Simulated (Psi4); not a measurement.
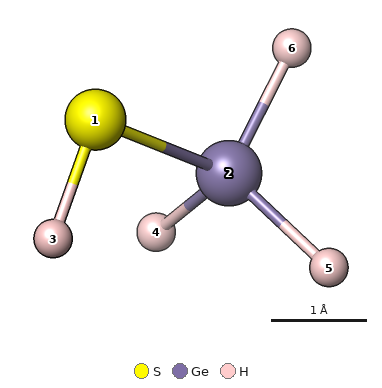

Figure 1. The structure (ball-and-stick view, seen at a tilt; atoms are numbered from 1 in the order of the input). Sticks mark near contacts. Bond lengths as drawn: Ge–H 1.53 to 1.54 Å, Ge–S 2.22 Å and H–S 1.34 Å.

## GeH4S (charge +1): single-point calculation

System: GeH4S, charge +1, multiplicity 2.
Method: B3LYP/6-31G*, UKS (Psi4 1.11).

The geometry is that of the parent species in another charge or spin state. The geometry comes from this level: PBE0-D4/def2-TZVP.

Input file (geh4s.inp)
```
memory 1600 MB

molecule geom {
  1 2
  S
  Ge 1 R2
  H 1 R3 2 A3
  H 2 R4 1 A4 3 D4
  H 2 R5 4 A5 1 D5
  H 2 R6 4 A6 5 D6

  R2 = 2.224161
  R3 = 1.342915
  A3 = 94.57912
  R4 = 1.536357
  A4 = 110.40797
  D4 = 60.58601
  R5 = 1.536411
  A5 = 109.83317
  D5 = 122.02547
  R6 = 1.53261
  A6 = 110.6335
  D6 = 122.40453
  symmetry c1
}

set {
  basis 6-31G*
  reference uks
  puream true
  e_convergence 1e-09
  d_convergence 1e-08
  scf_type pk
  dft_radial_points 99
  dft_spherical_points 590
  maxiter 200
}

E, wfn = energy('b3lyp', return_wfn=True)
print_variables()
```

Run as:
```bash
psi4 geh4s.inp geh4s.out -n 1
```

Output
```
Psi4 1.11 release

   => Loading Basis Set <=

    Name: 6-31G*
    Role: ORBITAL
    Keyword: BASIS

         ---------------------------------------------------------
                                   SCF
                              UKS Reference
                        1 Threads,   1525 MiB Core
         ---------------------------------------------------------

  ==> Geometry <==

    Molecular point group: c1
    Full point group: C1

    Geometry (in Angstrom), charge = 1, multiplicity = 2:

       Center              X                  Y                   Z               Mass
    ------------   -----------------  -----------------  -----------------  -----------------
         S            0.000005473670    -0.011555144904    -1.569302438291    31.972071174400
         GE           0.000005473670    -0.011555144904     0.654858561709    73.921177761000
         H            0.000005473670     1.327073322440    -1.676514954544     1.007825032230
         H           -1.254304646788     0.695615847174     1.190589969347     1.007825032230
         H            1.260166807337     0.684625486859     1.191407442996     1.007825032230
         H           -0.006442758502    -1.493203281340     1.046739452027     1.007825032230

  Running in c1 symmetry.

  Rotational constants: A =      2.07059  B =      0.13994  C =      0.13792 [cm^-1]
  Rotational constants: A =  62074.64595  B =   4195.36573  C =   4134.63693 [MHz]
  Nuclear repulsion =  176.863797472430292

  Charge       = 1
  Multiplicity = 2
  Electrons    = 51
  Nalpha       = 26
  Nbeta        = 25

  ==> Algorithm <==

  SCF Algorithm Type is PK.
  DIIS enabled.
  MOM disabled.
  Fractional occupation disabled.
  Guess Type is SAD.
  Energy threshold   = 1.00e-09
  Density threshold  = 1.00e-08
  Integral threshold = 1.00e-12

  ==> Primary Basis <==

  Basis Set: 6-31G*
    Blend: 6-31G*
    Number of shells: 28
    Number of basis functions: 58
    Number of Cartesian functions: 62
    Spherical Harmonics?: true
    Max angular momentum: 2

  ==> DFT Potential <==

   => LibXC <=

    Version 7.1.2

   => Composite Functional: B3LYP <=

    B3LYP Hyb-GGA Exchange-Correlation Functional

    Deriv               =              1
    GGA                 =           TRUE
    Meta                =          FALSE

    Exchange Hybrid     =           TRUE
    MP2 Hybrid          =          FALSE

   => Exchange Functionals <=

    0.0800   Slater exchange
    0.7200         Becke 88

   => Exact (HF) Exchange <=

    0.2000               HF

   => Correlation Functionals <=

    0.1900   Vosko, Wilk & Nusair (VWN5_RPA)
    0.8100   Lee, Yang & Parr

   => LibXC Density Thresholds  <==

    XC_HYB_GGA_XC_B3LYP:  1.00E-15

   => Molecular Quadrature <=

    Radial Scheme          =       TREUTLER
    Pruning Scheme         =           NONE
    Nuclear Scheme         =       TREUTLER

    Blocking Scheme        =         OCTREE
    BS radius alpha        =              1
    Pruning alpha          =              1
    Radial Points          =             99
    Spherical Points       =            590
    Total Points           =         333900
    Total Blocks           =           2448
    Max Points             =            256
    Max Functions          =             57
    Weights Tolerance      =       1.00E-15

  ==> Integral Setup <==

  Using in-core PK algorithm.
   Calculation information:
      Number of atoms:                   6
      Number of AO shells:              28
      Number of primitives:             86
      Number of atomic orbitals:        62
      Number of basis functions:        58

      Integral cutoff                 1.00e-12
      Number of threads:                 1

  Performing in-core PK
  Using 2929232 doubles for integral storage.
  We computed 77670 shell quartets total.
  Whereas there are 82621 unique shell quartets.

  ==> DiskJK: Disk-Based J/K Matrices <==

    J tasked:                  Yes
    K tasked:                  Yes
    wK tasked:                  No
    Memory [MiB]:              698
    Schwarz Cutoff:          1E-12

  Cached 100.0% of DFT collocation blocks in 0.435 [GiB].

  Minimum eigenvalue in the overlap matrix is 1.7847098874E-02.
  Reciprocal condition number of the overlap matrix is 4.5478698365E-03.
    Using symmetric orthogonalization.

  ==> Pre-Iterations <==

  SCF Guess: Superposition of Atomic Densities via on-the-fly atomic UHF (no occupation information).

   -------------------------
    Irrep   Nso     Nmo
   -------------------------
     A         58      58
   -------------------------
    Total      58      58
   -------------------------

  ==> Iterations <==

                        Total Energy        Delta E     RMS |[F,P]|

   @UKS iter SAD: -2474.02742085191585   -2.47403e+03   0.00000e+00
   @UKS iter   1: -2475.54545600158008   -1.51804e+00   4.64467e-02 ADIIS/DIIS
   @UKS iter   2: -2470.40269561936520    5.14276e+00   1.03297e-01 ADIIS
   @UKS iter   3: -2476.79009503476527   -6.38740e+00   1.98814e-02 ADIIS/DIIS
   @UKS iter   4: -2477.00960448034266   -2.19509e-01   2.11293e-03 ADIIS/DIIS
   @UKS iter   5: -2477.01206839101178   -2.46391e-03   2.49806e-04 ADIIS/DIIS
   @UKS iter   6: -2477.01223753336126   -1.69142e-04   1.40496e-04 ADIIS/DIIS
   @UKS iter   7: -2477.01228876313235   -5.12298e-05   2.93191e-05 DIIS
   @UKS iter   8: -2477.01229212324142   -3.36011e-06   1.22527e-05 DIIS
   @UKS iter   9: -2477.01229270599970   -5.82758e-07   2.43909e-06 DIIS
   @UKS iter  10: -2477.01229274350271   -3.75030e-08   1.15935e-06 DIIS
   @UKS iter  11: -2477.01229274924663   -5.74391e-09   2.33175e-07 DIIS
   @UKS iter  12: -2477.01229274944717   -2.00544e-10   4.82741e-08 DIIS
   @UKS iter  13: -2477.01229274945399   -6.82121e-12   1.94596e-08 DIIS
   @UKS iter  14: -2477.01229274945763   -3.63798e-12   5.25652e-09 DIIS
  Energy and wave function converged.

  ==> Post-Iterations <==

   Electrons on quadrature grid:
      Nalpha   =   25.9999998353 ; deviation = -1.647e-07
      Nbeta    =   24.9999998633 ; deviation = -1.367e-07
      Ntotal   =   50.9999996985 ; deviation = -3.015e-07

   @Spin Contamination Metric:   4.466288357E-03
   @S^2 Expected:                7.500000000E-01
   @S^2 Observed:                7.544662884E-01
   @S   Expected:                5.000000000E-01
   @S   Observed:                5.000000000E-01

    Orbital Energies [Eh]
    ---------------------

    Alpha Occupied:

       1A   -398.971051     2A    -89.183691     3A    -50.050453
       4A    -44.574918     5A    -44.573326     6A    -44.572895
       7A     -8.261570     8A     -6.480537     9A     -6.229110
      10A     -6.220507    11A     -6.216849    12A     -4.654706
      13A     -4.649346    14A     -4.648102    15A     -1.458138
      16A     -1.455904    17A     -1.454485    18A     -1.450223
      19A     -1.450170    20A     -1.041867    21A     -0.789441
      22A     -0.690792    23A     -0.610859    24A     -0.596596
      25A     -0.559505    26A     -0.555621

    Alpha Virtual:

      27A     -0.235418    28A     -0.219526    29A     -0.137030
      30A     -0.135286    31A     -0.133892    32A     -0.034763
      33A     -0.023102    34A     -0.021593    35A     -0.003822
      36A      0.082598    37A      0.118358    38A      0.130407
      39A      0.177182    40A      0.192609    41A      0.240366
      42A      0.377303    43A      0.391970    44A      0.406414
      45A      0.440405    46A      0.471804    47A      0.546571
      48A      0.565900    49A      0.689979    50A      0.846283
      51A      0.892579    52A      0.917785    53A      0.945612
      54A      3.064105    55A      3.074070    56A      3.184480
      57A      3.186138    58A      3.223529

    Beta Occupied:

       1A   -398.971114     2A    -89.178217     3A    -50.050307
       4A    -44.574843     5A    -44.573124     6A    -44.572854
       7A     -8.256147     8A     -6.480423     9A     -6.217116
      10A     -6.213551    11A     -6.211655    12A     -4.654653
      13A     -4.649024    14A     -4.648059    15A     -1.458167
      16A     -1.455131    17A     -1.454509    18A     -1.450191
      19A     -1.450017    20A     -1.007768    21A     -0.783900
      22A     -0.678490    23A     -0.584918    24A     -0.570086
      25A     -0.555666

    Beta Virtual:

      26A     -0.447228    27A     -0.229912    28A     -0.210885
      29A     -0.134894    30A     -0.131384    31A     -0.125218
      32A     -0.032797    33A     -0.021862    34A     -0.020718
      35A      0.004435    36A      0.087622    37A      0.123865
      38A      0.157446    39A      0.190940    40A      0.195407
      41A      0.257482    42A      0.386225    43A      0.392888
      44A      0.410543    45A      0.487690    46A      0.493320
      47A      0.572742    48A      0.587414    49A      0.715608
      50A      0.853023    51A      0.906081    52A      0.928877
      53A      0.950685    54A      3.064050    55A      3.073724
      56A      3.184236    57A      3.186453    58A      3.223339

    Final Occupation by Irrep:
              A
    DOCC [    25 ]
    SOCC [     1 ]
    NA   [    26 ]
    NB   [    25 ]

  @UKS Final Energy: -2477.01229274945763

   => Energetics <=

    Nuclear Repulsion Energy =            176.8637974724302921
    One-Electron Energy =               -3785.5726459313459600
    Two-Electron Energy =                1216.9455986577409021
    DFT Exchange-Correlation Energy =     -85.2490429482824936
    Empirical Dispersion Energy =           0.0000000000000000
    VV10 Nonlocal Energy =                  0.0000000000000000
    Total Energy =                      -2477.0122927494571741

  UHF NO Occupations:
  HONO-2 :   24  A 1.9992890
  HONO-1 :   25  A 1.9990206
  HONO-0 :   26  A 1.0000000
  LUNO+0 :   27  A 0.0009794
  LUNO+1 :   28  A 0.0007110
  LUNO+2 :   29  A 0.0002761
  LUNO+3 :   30  A 0.0001743

Computation Completed

Properties will be evaluated at   0.000000,   0.000000,   0.000000 [a0]

Properties computed using the SCF density matrix

 Multipole Moments:

 ------------------------------------------------------------------------------------
     Multipole            Electronic (a.u.)      Nuclear  (a.u.)        Total (a.u.)
 ------------------------------------------------------------------------------------

 L = 1.  Multiply by 2.5417464519 to convert [e a0] to [Debye]
 Dipole X            :          0.0016489           -0.0005903            0.0010586
 Dipole Y            :         -0.6694337            1.2462071            0.5767734
 Dipole Z            :          3.6863955           -4.5375029           -0.8511074
 Magnitude           :                                                    1.0281306

 ------------------------------------------------------------------------------------

	total time  =         12 seconds =       0.20 minutes

  Variable Map:
  ----------------------------------------------------------------------------
  "CURRENT ENERGY"              =>   -2477.012292749458
  "CURRENT REFERENCE ENERGY"    =>   -2477.012292749458
  "DD SOLVATION ENERGY"         =>       0.000000000000
  "DFT FUNCTIONAL TOTAL ENERGY" =>   -2477.012292749457
  "DFT TOTAL ENERGY"            =>   -2477.012292749457
  "DFT VV10 ENERGY"             =>       0.000000000000
  "DFT XC ENERGY"               =>     -85.249042948282
  "GRID ELECTRONS ALPHA"        =>      25.999999835271
  "GRID ELECTRONS BETA"         =>      24.999999863276
  "GRID ELECTRONS TOTAL"        =>      50.999999698547
  "NUCLEAR REPULSION ENERGY"    =>     176.863797472430
  "ONE-ELECTRON ENERGY"         =>   -3785.572645931346
  "PCM POLARIZATION ENERGY"     =>       0.000000000000
  "PE ENERGY"                   =>       0.000000000000
  "SCF ITERATION ENERGY"        =>   -2477.012292749458
  "SCF ITERATIONS"              =>      14.000000000000
  "SCF TOTAL ENERGY"            =>   -2477.012292749458
  "TWO-ELECTRON ENERGY"         =>    1216.945598657741
  "XC GRID RADIAL POINTS"       =>      99.000000000000
  "XC GRID SPHERICAL POINTS"    =>     590.000000000000
  "XC GRID TOTAL POINTS"        =>  333900.000000000000

  Array Variable Map:
  ----------------------------------------------------------------------------
  "CURRENT DIPOLE"              =>       0.001058563518 ... -0.851107371438 1 by 3
  "SCF DIPOLE"                  =>       0.001058563518 ... -0.851107371438 1 by 3
  "SCF TOTAL ENERGIES"          =>   -2474.027420851916 ... -2477.012292749458 1 by 15

    Psi4 run time: 0:00:12.23
```

Summary

| quantity | value |
| --- | --- |
| outcome | converged |
| total energy | −2477.012293 hartree |
| basis functions | 58 |
| ⟨S²⟩ | 0.754 |
| hardware | 1 thread of Intel Xeon (Sapphire Rapids), 64 GiB of memory available, shared host |
| wall time | 14 s |
| peak memory | 0.7 GiB |
